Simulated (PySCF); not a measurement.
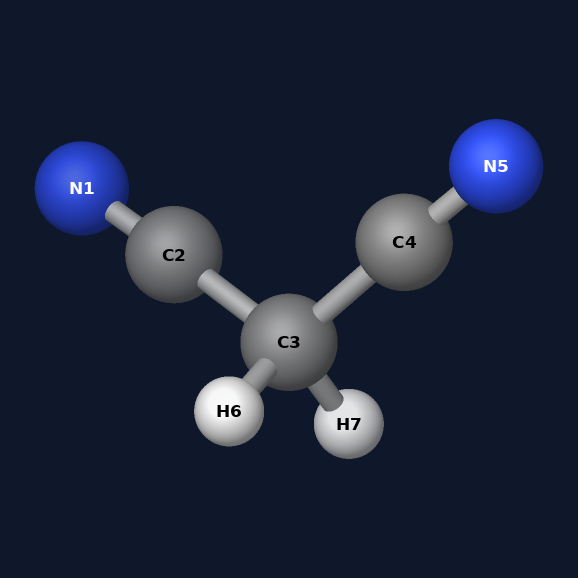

The atoms are numbered. Computed geometry: PBE0-D3(BJ)/def2-TZVP optimisation. No frequency run is at hand to confirm it as a minimum.

Give these bond angles: C2–C3–C4, C2–C3–H6, H6–C3–H7, N1–C2–C3.

```tsv
angle	degrees
C2–C3–C4	112.8
C2–C3–H6	109.1
H6–C3–H7	107.4
N1–C2–C3	178.6
```

Timing: the PBE0-D3(BJ)/def2-TZVP geometry optimisation behind this (7 atoms in its input) took 28 s (wall time) on one thread of Intel Xeon 6975P-C, with a peak memory of 0.67 GiB. The host was shared with other jobs.
